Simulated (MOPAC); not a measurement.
# AlH2SF (SMILES [F][AlH][SH]) at PM6

What is the adiabatic ionisation energy of AlH2SF at PM6? 

Program for the calculation: MOPAC 23.2.5.

8 further runs of the same task are left out: 1 that didn't finish, 7 set aside as unsound or not needed.

## (1) The structure to begin with

AlH2SF: 5 atoms, total charge 0, spin state singlet. As SMILES, `[F][AlH][SH]`. All atoms were displaced at random from a relaxed shape. The run starts from this shape.

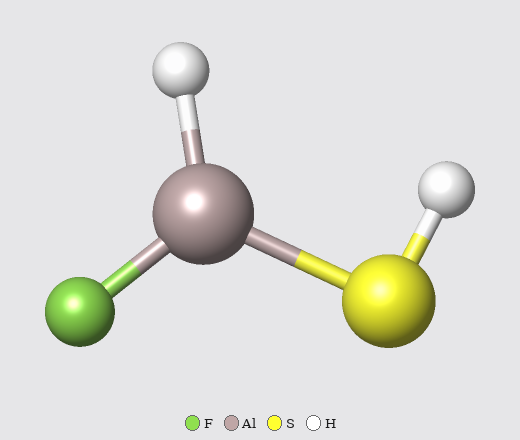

Viewed from a chosen angle; fluorine green, aluminium light grey, sulfur yellow, hydrogen white.

## (2) A structure relaxation at PM6

File job.mop:

```
CHARGE=0 MULLIK DISP PRECISE GNORM=0.02 CYCLES=300 PM6 THREADS=1 AUX(PRECISION=6)
job AlFH2S
[F][AlH][SH]
F -1.201186 1 -1.555521 1 0.890313 1
Al -0.522659 1 -0.289293 1 0.038768 1
S 1.525374 1 0.184677 1 0.531028 1
H -1.343740 1 0.437252 1 -1.063529 1
H 1.567288 1 1.149524 1 -0.404202 1
```

Started as:

```
mopac job.mop
```

job.out:

```text
MOPAC v23.2.5
PM6 CALCULATION RESULTS
[...]
 *  GNORM      - EXIT WHEN GRADIENT NORM DROPS BELOW 0.020
[...]
           Empirical Formula: H2 F Al S  =     5 atoms
      MOLECULAR POINT GROUP   :   Cs
[...]
 CYCLE:     1 TIME:   0.000 TIME LEFT:  2.00D  GRAD.:    46.982 HEAT: -87.28511
[...]
 CYCLE:    24 TIME:   0.000 TIME LEFT:  2.00D  GRAD.:     0.009 HEAT: -88.60806
[...]
     SCF FIELD WAS ACHIEVED
[...]
                              SUM =        -88.60806 KCAL/MOL = FINAL HEAT OF FORMATION
          TOTAL ENERGY            =       -725.96320 EV
          ELECTRONIC ENERGY       =      -1308.72979 EV
          CORE-CORE REPULSION     =        582.76659 EV
          COSMO AREA              =        105.40 SQUARE ANGSTROMS
          COSMO VOLUME            =         92.83 CUBIC ANGSTROMS
          GRADIENT NORM           =          0.00876          =       0.00392 PER ATOM
          IONIZATION POTENTIAL    =          9.769274 EV
          HOMO LUMO ENERGIES (EV) =         -9.769  0.624
          NO. OF FILLED LEVELS    =          9
          MOLECULAR WEIGHT        =         80.0557         POINT GROUP:  Cs
[...]
                             CARTESIAN COORDINATES
   1    F       -1.153775615    -1.528460513     0.898828084
   2   Al       -0.542349564    -0.293360290     0.015811252
   3    S        1.498577681     0.165442814     0.533959670
   4    H       -1.419110839     0.410508177    -1.058858522
   5    H        1.689829606     1.188305380    -0.343598228
           Empirical Formula: H2 F Al S  =     5 atoms
      MOLECULAR POINT GROUP   :   Cs
[...]
              NET ATOMIC CHARGES AND DIPOLE CONTRIBUTIONS
  ATOM NO.   TYPE          CHARGE      No. of ELECS.   s-Pop       p-Pop       d-Pop
    1          F          -0.395125        7.3951     1.96548     5.42965
    2         Al           0.732045        2.2680     0.94765     1.27422     0.04609
    3          S          -0.467890        6.4679     1.92589     4.42400     0.11799
    4          H          -0.071040        1.0710     1.07104
    5          H           0.202010        0.7980     0.79799
 DIPOLE           X         Y         Z       TOTAL
 POINT-CHG.    -0.961     2.510    -2.822     3.898
 HYBRID         0.646    -0.434     0.711     1.054
 SUM           -0.316     2.077    -2.111     2.978
[...]
 * JOB ENDED NORMALLY *
[...]
```

Run time: 0.16 s. Hardware: 1 thread of Arm Neoverse N1, shared host.

Step by step:

| step | energy from the first frame kept (eV) | largest force (eV/Å) |
| --- | --- | --- |
| 0 | 0.0000 | 1.3439 |
| 1 | -0.0286 | 0.3962 |
| 2 | -0.0337 | 0.3390 |
| 3 | -0.0393 | 0.2376 |
| 4 | -0.0448 | 0.2495 |
| 5 | -0.0506 | 0.1131 |
| 6 | -0.0530 | 0.0950 |
| 7 | -0.0536 | 0.0903 |
| 8 | -0.0554 | 0.1198 |
| 9 | -0.0563 | 0.0979 |
| 10 | -0.0568 | 0.0522 |
| 11 | -0.0569 | 0.0404 |
| 12 | -0.0572 | 0.0359 |
| 13 | -0.0572 | 0.0157 |
| 14 | -0.0572 | 0.0086 |
| 15 | -0.0572 | 0.0097 |
| 16 | -0.0573 | 0.0156 |
| 17 | -0.0573 | 0.0165 |
| 18 | -0.0574 | 0.0087 |
| 19 | -0.0574 | 0.0060 |
| 20 | -0.0574 | 0.0045 |
| 21 | -0.0574 | 0.0034 |
| 22 | -0.0574 | 0.0016 |
| 23 | -0.0574 | 0.0002 |

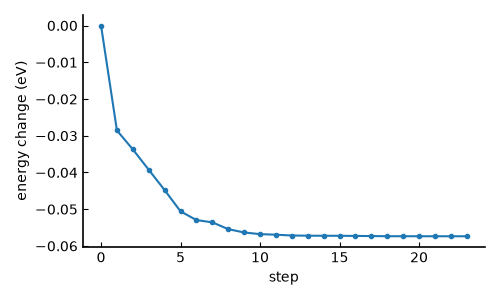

Energy along the run.

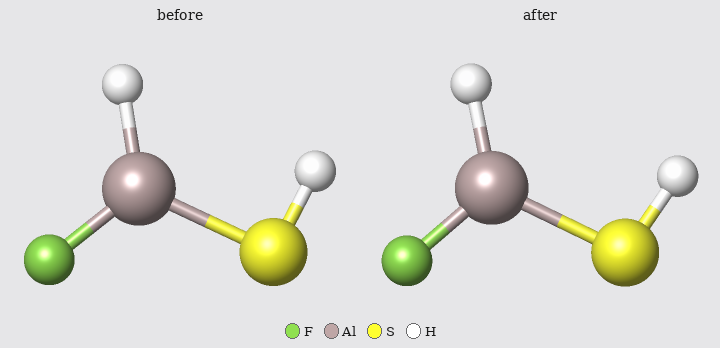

Before and after, at one scale.

After the run. Bond lengths: F1–Al2 1.637 Å, Al2–S3 2.155 Å, Al2–H4 1.555 Å, S3–H5 1.361 Å. Angles: F1–Al2–S3 112.6°, F1–Al2–H4 120.2°, S3–Al2–H4 127.1°, Al2–S3–H5 97.9°.

## (3) The doublet cation: a structure relaxation at PM6

File input.mop:

```
PM6 CHARGE=1 UHF DOUBLET CYCLES=300 GNORM=0.05 DISP AUX(PRECISION=6) THREADS=1
PM6 optimise

F -1.153776 1 -1.528461 1 0.898828 1
Al -0.542350 1 -0.293360 1 0.015811 1
S 1.498578 1 0.165443 1 0.533960 1
H -1.419111 1 0.410508 1 -1.058859 1
H 1.689830 1 1.188305 1 -0.343598 1
```

Started as:

```
mopac input.mop
```

input.out:

```text
MOPAC v23.2.5
PM6 CALCULATION RESULTS
[...]
 *  GNORM      - EXIT WHEN GRADIENT NORM DROPS BELOW 0.050
[...]
           Empirical Formula: H2 F Al S  =     5 atoms
      MOLECULAR POINT GROUP   :   Cs
[...]
 CYCLE:     1 TIME:   0.008 TIME LEFT:  2.00D  GRAD.:    96.790 HEAT:  130.2261
[...]
 CYCLE:    82 TIME:   0.008 TIME LEFT:  2.00D  GRAD.:     0.044 HEAT:  123.0632
[...]
     SCF FIELD WAS ACHIEVED
[...]
                              SUM =        123.06322 KCAL/MOL = FINAL HEAT OF FORMATION
          TOTAL ENERGY            =       -716.78427 EV
          ELECTRONIC ENERGY       =      -1308.61132 EV
          CORE-CORE REPULSION     =        591.82705 EV
          COSMO AREA              =        106.32 SQUARE ANGSTROMS
          COSMO VOLUME            =         94.53 CUBIC ANGSTROMS
          GRADIENT NORM           =          0.04387          =       0.01962 PER ATOM
          IONIZATION POTENTIAL    =         16.121316 EV
          ALPHA SOMO LUMO (EV)    =        -16.656 -6.260
          BETA  SOMO LUMO (EV)    =        -16.121 -8.504
          NO. OF ALPHA ELECTRONS  =          9
          NO. OF BETA  ELECTRONS  =          8
          MOLECULAR WEIGHT        =         80.0557         POINT GROUP:  C1
[...]
                             CARTESIAN COORDINATES
   1    F       -0.986177324    -1.251125464     1.135722886
   2   Al       -0.659614928    -0.363886004    -0.165453651
   3    S        1.530579918     0.128202835     0.275201655
   4    H       -1.372183834     0.127177970    -1.445787172
   5    H        1.341494406     0.842486758     1.412063515
           Empirical Formula: H2 F Al S  =     5 atoms
      MOLECULAR POINT GROUP   :   C1
[...]
              NET ATOMIC CHARGES AND DIPOLE CONTRIBUTIONS
  ATOM NO.   TYPE          CHARGE      No. of ELECS.   s-Pop       p-Pop       d-Pop
    1          F          -0.335668        7.3357     1.96332     5.37235
    2         Al           0.869960        2.1300     0.96193     1.12167     0.04645
    3          S           0.250197        5.7498     1.91295     3.67786     0.15899
    4          H           0.004921        0.9951     0.99508
    5          H           0.210590        0.7894     0.78941
 DIPOLE           X         Y         Z       TOTAL
 POINT-CHG.     1.247     3.216    -2.352     4.175
 HYBRID         1.016    -0.270     0.500     1.164
 SUM            2.263     2.946    -1.851     4.151
[...]
                    (S**2)  =    0.756234
[...]
 * JOB ENDED NORMALLY *
[...]
```

It took 0.58 s on 1 thread of Arm Neoverse N1, shared host.

Steps, from the record of the run:

| step | energy from the first frame kept (eV) | largest force (eV/Å) |
| --- | --- | --- |
| 0 | 0.0000 | 3.4026 |
| 4 | -0.2135 | 0.3386 |
| 8 | -0.2595 | 0.0708 |
| 12 | -0.2610 | 0.0787 |
| 16 | -0.2620 | 0.0214 |
| 20 | -0.2621 | 0.0048 |
| 24 | -0.2622 | 0.0109 |
| 28 | -0.2626 | 0.0385 |
| 32 | -0.2689 | 0.1801 |
| 36 | -0.2754 | 0.0772 |
| 40 | -0.2799 | 0.0440 |
| 44 | -0.2886 | 0.2353 |
| 48 | -0.2954 | 0.2010 |
| 52 | -0.2985 | 0.0306 |
| 56 | -0.3033 | 0.0532 |
| 60 | -0.3065 | 0.0167 |
| 64 | -0.3088 | 0.1784 |
| 68 | -0.3102 | 0.0849 |
| 72 | -0.3104 | 0.0130 |
| 76 | -0.3106 | 0.0241 |
| 80 | -0.3106 | 0.0021 |
| 81 | -0.3106 | 0.0014 |

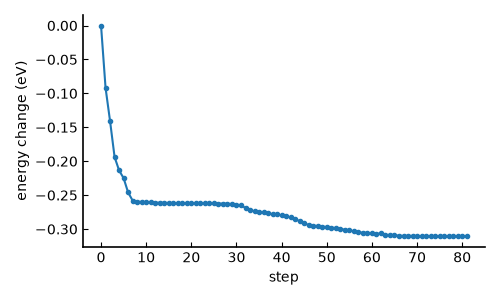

Energy along the run.

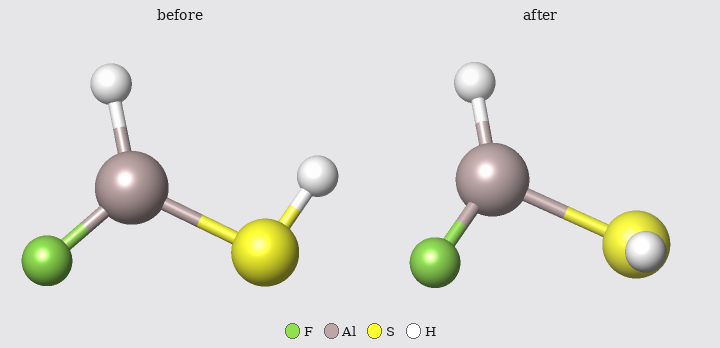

Before and after, at one scale.

After the run. Bond lengths: F1–Al2 1.608 Å, Al2–S3 2.288 Å, Al2–H4 1.545 Å, S3–H5 1.356 Å. Angles: F1–Al2–S3 99.0°, F1–Al2–H4 138.8°, S3–Al2–H4 122.2°, Al2–S3–H5 98.1°.

## (4) Outcome

At PM6:

| quantity | value |
| --- | --- |
| run 1, PM6: total energy at the end | -26.67866 Eh |
| run 1, PM6: dipole moment | 2.98 D |
| run 1, PM6: HOMO energy | -9.77 eV |
| run 1, PM6: LUMO energy | 0.62 eV |
| run 1, PM6: HOMO–LUMO gap | 10.39 eV |
| run 1, PM6: heat of formation | -88.6 kcal/mol |
| doublet cation: total energy at the end | -26.34134 Eh |
| doublet cation: HOMO energy (over α and β) | -16.12 eV |
| doublet cation: LUMO energy (over α and β) | -8.50 eV |
| doublet cation: heat of formation | 123.1 kcal/mol |
| doublet cation: ⟨S²⟩ | 0.756 |
| adiabatic ionisation energy (to the doublet cation, no zero-point term) | 9.179 eV |

**Reading.** The adiabatic ionisation energy (to the doublet cation, no zero-point term) is 9.18 eV (886 kJ/mol). The optimisation (run 1, PM6) took 23 steps and changed the energy by -0.057 eV. Mulliken charges (run 1, PM6) run from -0.82 on S3 to +1.20 on Al2. The optimisation (doublet cation) took 81 steps and changed the energy by -0.311 eV.
